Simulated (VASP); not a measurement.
# Run report: WSe2, geometry relaxation

System: WSe2 (3 atoms in the cell).
Method: DFT, plane waves, PAW, settings varied from a LDA run (VASP 6.6.1).

The structure was built on a prototype by a generator. The geometry comes from this level: PBE.

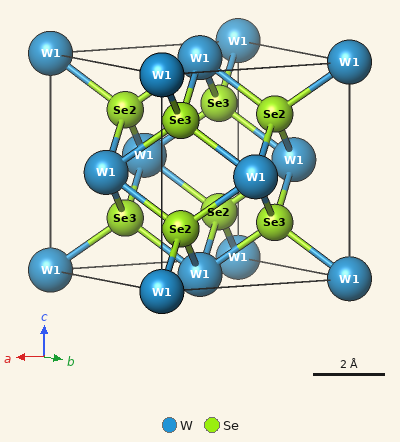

**Figure 1.** The structure as given in the input (ball-and-stick view of the cell 4 times as large as that of the calculation, set on its symmetry axes, seen at an oblique angle; atoms are numbered from 1 in the order of the input). Near neighbours in the crystal (not all of them lie inside the picture): W has 8 Se at 2.69 Å; Se has 4 W at 2.69 Å.

**INCAR**
```
ENCUT = 600.000000
SIGMA = 0.020000
EDIFF = 1.00e-07
EDIFFG = -5.00e-03
GGA = CA
PREC = Accurate
IBRION = 2
ISIF = 3
ISMEAR = -1
NBANDS = 20
NSW = 40
LASPH = .TRUE.
LCHARG = .FALSE.
LWAVE = .FALSE.
LREAL = .FALSE.
LDAU = .TRUE.
LDAUTYPE = 2
LDAUL = 2 -1
LDAUU = 6.0 0
LDAUJ = 0 0
LMAXMIX = 4
ADDGRID = .TRUE.
NELM = 74
```

**KPOINTS**
```
KPOINTS created by Atomic Simulation Environment
0
Gamma
6 6 6
0 0 0
```

**POSCAR**
```
W  Se
 1.0000000000000000
    -0.0000000000000000    3.1058615539563106    3.1058615539563106
     3.1058615539563106   -0.0000000000000000    3.1058615539563106
     3.1058615539563106    3.1058615539563106   -0.0000000000000000
 W   Se
   1   2
Cartesian
 -0.0000000000000000  0.0000000000000000 -0.0000000000000000
  1.5529307769781551  1.5529307769781551  1.5529307769781551
  4.6587923309344648  4.6587923309344648  4.6587923309344648
```

Run on 1 CPU thread, shared host.

Launch command:
```bash
mpirun -np 1 vasp_std
```

**OSZICAR**
```
N       E                     dE             d eps       ncg     rms          rms(c)
DAV:   1     0.203697915095E+03    0.20370E+03   -0.13682E+04   640   0.140E+03
DAV:   2    -0.589138375149E+01   -0.20959E+03   -0.20370E+03   712   0.341E+02
DAV:   3    -0.167338674961E+02   -0.10842E+02   -0.10616E+02   792   0.691E+01
DAV:   4    -0.168925998359E+02   -0.15873E+00   -0.15816E+00   740   0.860E+00
DAV:   5    -0.168939894140E+02   -0.13896E-02   -0.13892E-02   764   0.904E-01    0.158E+01
DAV:   6    -0.155829084154E+02    0.13111E+01   -0.13152E+01   684   0.188E+01    0.516E+00
DAV:   7    -0.153379464561E+02    0.24496E+00   -0.28597E+00   692   0.763E+00    0.420E+00
DAV:   8    -0.152956501333E+02    0.42296E-01   -0.24781E-01   708   0.290E+00    0.445E-01
DAV:   9    -0.152945067687E+02    0.11434E-02   -0.11282E-02   692   0.708E-01    0.210E-01
DAV:  10    -0.152953897734E+02   -0.88300E-03   -0.33379E-03   744   0.366E-01    0.963E-02
DAV:  11    -0.152960367146E+02   -0.64694E-03   -0.18646E-03   696   0.221E-01    0.138E-01
DAV:  12    -0.152960277972E+02    0.89173E-05   -0.58662E-04   716   0.110E-01    0.855E-02
DAV:  13    -0.152960441653E+02   -0.16368E-04   -0.26144E-04   740   0.869E-02    0.276E-02
DAV:  14    -0.152960603492E+02   -0.16184E-04   -0.15892E-04   724   0.515E-02    0.123E-02
DAV:  15    -0.152960625547E+02   -0.22055E-05   -0.33464E-05   736   0.247E-02    0.567E-03
DAV:  16    -0.152960629118E+02   -0.35711E-06   -0.45182E-06   776   0.820E-03    0.186E-03
DAV:  17    -0.152960629081E+02    0.36848E-08   -0.92565E-08   404   0.184E-03
   1 F= -.15296063E+02 E0= -.15291952E+02  d E =-.152961E+02
       N       E                     dE             d eps       ncg     rms          rms(c)
DAV:   1    -0.158597140339E+02   -0.56365E+00   -0.12154E+01   680   0.333E+01    0.712E+00
DAV:   2    -0.154348245197E+02    0.42489E+00   -0.26450E+00   680   0.106E+01    0.209E+00
DAV:   3    -0.153194012920E+02    0.11542E+00   -0.42561E-01   680   0.262E+00    0.110E+00
DAV:   4    -0.152878483541E+02    0.31553E-01   -0.14865E-01   680   0.278E+00    0.831E-01
DAV:   5    -0.152876623471E+02    0.18601E-03   -0.20795E-02   672   0.834E-01    0.276E-01
DAV:   6    -0.152873992697E+02    0.26308E-03   -0.58352E-03   696   0.392E-01    0.155E-01
DAV:   7    -0.152872457971E+02    0.15347E-03   -0.32261E-04   688   0.106E-01    0.972E-02
DAV:   8    -0.152872426342E+02    0.31630E-05   -0.18787E-04   688   0.637E-02    0.657E-02
DAV:   9    -0.152872813739E+02   -0.38740E-04   -0.10698E-04   712   0.445E-02    0.510E-02
DAV:  10    -0.152873314210E+02   -0.50047E-04   -0.39076E-04   692   0.820E-02    0.248E-02
DAV:  11    -0.152873448905E+02   -0.13470E-04   -0.43765E-04   704   0.912E-02    0.108E-02
DAV:  12    -0.152873460032E+02   -0.11126E-05   -0.80108E-06   696   0.184E-02    0.469E-03
DAV:  13    -0.152873460980E+02   -0.94851E-07   -0.20449E-07   616   0.226E-03
   2 F= -.15287346E+02 E0= -.15282474E+02  d E =0.871681E-02
       N       E                     dE             d eps       ncg     rms          rms(c)
DAV:   1    -0.154979665758E+02   -0.21062E+00   -0.39548E+00   676   0.195E+01    0.387E+00
DAV:   2    -0.153837313928E+02    0.11424E+00   -0.14169E+00   676   0.672E+00    0.143E+00
DAV:   3    -0.153200593332E+02    0.63672E-01   -0.20012E-01   684   0.190E+00    0.642E-01
DAV:   4    -0.153091882703E+02    0.10871E-01   -0.41276E-02   672   0.144E+00    0.306E-01
DAV:   5    -0.153098503106E+02   -0.66204E-03   -0.60812E-03   752   0.309E-01    0.229E-01
DAV:   6    -0.153094862730E+02    0.36404E-03   -0.35559E-03   684   0.220E-01    0.396E-02
DAV:   7    -0.153095873036E+02   -0.10103E-03   -0.56505E-04   680   0.791E-02    0.682E-02
DAV:   8    -0.153095910743E+02   -0.37707E-05   -0.35540E-05   732   0.294E-02    0.555E-02
DAV:   9    -0.153096049300E+02   -0.13856E-04   -0.71591E-05   676   0.374E-02    0.403E-02
DAV:  10    -0.153096463054E+02   -0.41375E-04   -0.56490E-04   680   0.969E-02    0.132E-02
DAV:  11    -0.153096518949E+02   -0.55895E-05   -0.93614E-05   744   0.421E-02    0.747E-03
DAV:  12    -0.153096519130E+02   -0.18043E-07   -0.58359E-07   696   0.556E-03
   3 F= -.15309652E+02 E0= -.15304775E+02  d E =-.135890E-01
```

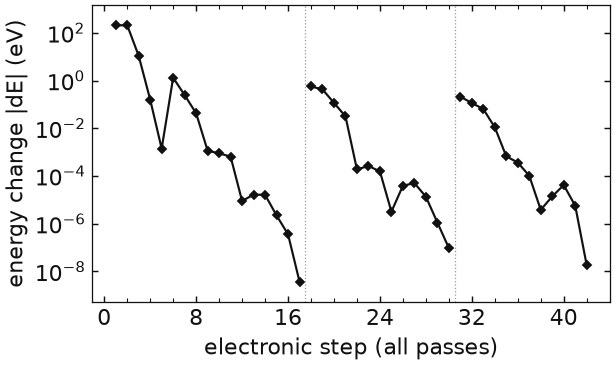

**Figure 2.** Convergence of the self-consistent field: energy change |dE| against the electronic step. Each stretch between dotted lines is the SCF of one geometry step of a relaxation. The 3 ionic steps take 12 to 17 electronic steps each. The density is held fixed in the first few steps, and dE rises again when its update begins.

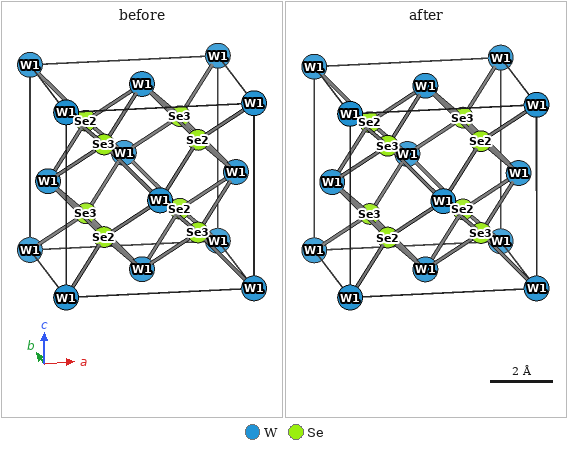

**Figure 3.** Before (left) and after (right) the relaxation, at one scale (ball-and-stick view of the cell 4 times as large as that of the calculation, set on its symmetry axes, seen slightly off an axis). No atom moves by more than 0.005 Å relative to the cell. The drawn cell changes as follows: a = b = c 6.212 → 6.162 Å (−0.8 %); the volume changes by −2.4 %. Among the contacts that change: W1–Se2 2.690 → 2.668 Å. The space group stays Fm-3m (No. 225). (Atoms are counted from 1 in the order of the input.)

**Parts of OUTCAR**
```
k-points           NKPTS =     16   k-points in BZ     NKDIM =     16   number of bands    NBANDS=     20

   NELECT =      26.0000    total number of electrons

   dimension x,y,z NGX =    36 NGY =   36 NGZ =   36
   dimension x,y,z NGXF=    72 NGYF=   72 NGZF=   72

  energy-cutoff  :      600.00
  volume of cell :       58.50
      direct lattice vectors                 reciprocal lattice vectors
     0.000000000  3.081152178  3.081152178    -0.162276957  0.162276957  0.162276957
     3.081152178 -0.000000000  3.081152178     0.162276957 -0.162276957  0.162276957
     3.081152178  3.081152178  0.000000000     0.162276957  0.162276957 -0.162276957

 k-points in reciprocal lattice and weights: KPOINTS created by Atomic Simulation Env
   0.00000000  0.00000000  0.00000000       0.005
   0.16666667  0.00000000  0.00000000       0.037
   0.33333333  0.00000000  0.00000000       0.037
   0.50000000  0.00000000  0.00000000       0.019
   0.16666667  0.16666667  0.00000000       0.028
   0.33333333  0.16666667  0.00000000       0.111
   0.50000000  0.16666667  0.00000000       0.111
  -0.33333333  0.16666667  0.00000000       0.111
  -0.16666667  0.16666667  0.00000000       0.056
   0.33333333  0.33333333  0.00000000       0.028
   0.50000000  0.33333333  0.00000000       0.111
  -0.33333333  0.33333333  0.00000000       0.056
   0.50000000  0.50000000  0.00000000       0.014
   0.50000000  0.33333333  0.16666667       0.111
  -0.33333333  0.33333333  0.16666667       0.111
  -0.33333333  0.50000000  0.16666667       0.056

 E-fermi :   7.0297

 k-point     1 :       0.0000    0.0000    0.0000
  band No.  band energies     occupation
      1     -67.5198      2.00000
      2     -31.9232      2.00000
      3     -31.9232      2.00000
      4     -31.9232      2.00000
      5      -8.6693      2.00000
      6      -4.2999      2.00000
      7       1.3344      2.00000
      8       1.3344      2.00000
      9       1.3344      2.00000
     10       6.1412      2.00000
     11       6.1412      2.00000
     12       6.6203      2.00000
     13       6.6203      2.00000
     14       6.6203      2.00000
     15      11.0572      0.00000
     16      11.2447      0.00000
     17      11.2447      0.00000
     18      11.2447      0.00000
     19      11.9137      0.00000
     20      11.9137      0.00000

 k-point     2 :       0.1667    0.0000    0.0000
  band No.  band energies     occupation
      1     -67.5198      2.00000
      2     -31.9274      2.00000
      3     -31.9238      2.00000
      4     -31.9238      2.00000
      5      -8.4036      2.00000
      6      -4.7627      2.00000
      7       1.5210      2.00000
      8       1.5210      2.00000
      9       2.0379      2.00000
     10       5.1400      2.00000
     11       5.1400      2.00000
     12       5.3464      2.00000
     13       7.3365      0.00000
     14       7.3365      0.00000
     15       9.4890      0.00000
     16      10.8637      0.00000
     17      10.8637      0.00000
     18      12.1112      0.00000
     19      12.8452      0.00000
     20      12.8452      0.00000

 k-point     3 :       0.3333    0.0000    0.0000
  band No.  band energies     occupation
      1     -67.5197      2.00000
      2     -31.9356      2.00000
      3     -31.9251      2.00000
      4     -31.9251      2.00000
      5      -7.6933      2.00000
      6      -5.6757      2.00000
      7       1.9571      2.00000
      8       1.9571      2.00000
      9       3.0464      2.00000
     10       3.7414      2.00000
     11       4.3075      2.00000
     12       4.3075      2.00000
     13       7.0901      0.09307
     14       7.0901      0.09307
     15       8.7773      0.00000
     16      11.2079      0.00000
     17      11.2079      0.00000
     18      12.9646      0.00000
     19      14.4113      0.00000
     20      14.4113      0.00000

 k-point     4 :       0.5000    0.0000    0.0000
  band No.  band energies     occupation
      1     -67.5196      2.00000
      2     -31.9397      2.00000
      3     -31.9258      2.00000
      4     -31.9258      2.00000
      5      -6.9444      2.00000
      6      -6.4588      2.00000
      7       2.2210      2.00000
      8       2.2210      2.00000
      9       2.5996      2.00000
     10       3.9195      2.00000
     11       4.0236      2.00000
     12       4.0236      2.00000
     13       6.7099      2.00000
     14       6.7099      2.00000
     15       9.0229      0.00000
     16      11.5050      0.00000
     17      11.5050      0.00000
     18      13.5603      0.00000
     19      13.9679      0.00000
     20      15.5580      0.00000

 k-point     5 :       0.1667    0.1667    0.0000
  band No.  band energies     occupation
      1     -67.5197      2.00000
      2     -31.9275      2.00000
      3     -31.9247      2.00000
      4     -31.9247      2.00000
      5      -8.3167      2.00000
      6      -4.8581      2.00000
      7       1.4141      2.00000
      8       1.4141      2.00000
      9       2.6264      2.00000
     10       3.5431      2.00000
     11       6.3393      2.00000
     12       6.4344      2.00000
     13       6.4344      2.00000
     14       6.9420      1.97534
     15      10.0674      0.00000
     16      10.0674      0.00000
     17      10.7609      0.00000
     18      11.7837      0.00000
     19      12.6286      0.00000
     20      14.1698      0.00000

 [... the levels of 10 k-points are left out ...]

 k-point    16 :      -0.3333    0.5000    0.1667
  band No.  band energies     occupation
      1     -67.5195      2.00000
      2     -31.9374      2.00000
      3     -31.9319      2.00000
      4     -31.9291      2.00000
      5      -6.6321      2.00000
      6      -6.2126      2.00000
      7      -0.3306      2.00000
      8       1.0271      2.00000
      9       2.6325      2.00000
     10       4.2182      2.00000
     11       5.0595      2.00000
     12       6.5142      2.00000
     13       7.2299      0.00009
     14       8.0701      0.00000
     15       9.2119      0.00000
     16       9.8353      0.00000
     17      11.5011      0.00000
     18      12.1227      0.00000
     19      14.0854      0.00000
     20      15.0561      0.00000

  Total       -0.0143611     -0.0143611     -0.0143611     -0.0000000     -0.0000000      0.0000000
  in kB       -0.3933047     -0.3933047     -0.3933047     -0.0000000     -0.0000000      0.0000000
  external PRESSURE =      -0.3933047 kB  Pullay stress =       0.0000000 kB

 POSITION                                       TOTAL-FORCE (eV/Angst)
 -----------------------------------------------------------------------------------
      0.00000      0.00000      0.00000        -0.000000      0.000000      0.000000
      1.54058      1.54058      1.54058         0.000000      0.000000      0.000000
      4.62173      4.62173      4.62173        -0.000000     -0.000000     -0.000000
 -----------------------------------------------------------------------------------
    total drift:                               -0.000000      0.000000      0.000000

  FREE ENERGIE OF THE ION-ELECTRON SYSTEM (eV)
  ---------------------------------------------------
  free  energy   TOTEN  =       -15.3096519130 eV

  energy  without entropy=      -15.2998985022  energy(sigma->0) =      -15.30477521
```

**CONTCAR**
```
W  Se
   1.00000000000000
     0.0000000000000000    3.0811521781376823    3.0811521781376823
     3.0811521781376823   -0.0000000000000000    3.0811521781376823
     3.0811521781376823    3.0811521781376823    0.0000000000000000
  W               Se
     1     2
Direct
     0.0000000000000000    0.0000000000000000    0.0000000000000000
     0.2500000000000000    0.2500000000000000    0.2500000000000000
     0.7500000000000000    0.7500000000000000    0.7500000000000000

  0.00000000E+00  0.00000000E+00  0.00000000E+00
  0.00000000E+00  0.00000000E+00  0.00000000E+00
  0.00000000E+00  0.00000000E+00  0.00000000E+00
```

**Summary**

```csv
quantity,value
outcome,converged
space group (tolerance 0.01 Å),Fm-3m (225)
electrons treated,26
free energy,−15.3097 eV
Fermi energy,7.030 eV
pressure,−0.04 GPa
final volume,58.50 Å³
largest force (length of the vector) at the end,under 0.001 eV/Å
final cell,"a = 4.357 Å, b = 4.357 Å, c = 4.357 Å, α = 60.00°, β = 60.00°, γ = 60.00°"
wall time,2.9 min
peak memory,0.36 GiB
```

**Notes**

Settings chosen away from the usual ones: LDAU = .TRUE.; LDAUTYPE = 2; LDAUL = 2 -1; LDAUU = 6.0 0; LDAUJ = 0 0; LMAXMIX = 4; ADDGRID = .TRUE.; NELM = 74. Spin–orbit coupling is left out, which matters for W.

Hardware: one MPI rank of Intel Xeon Platinum 8488C. The machine was shared with other jobs.
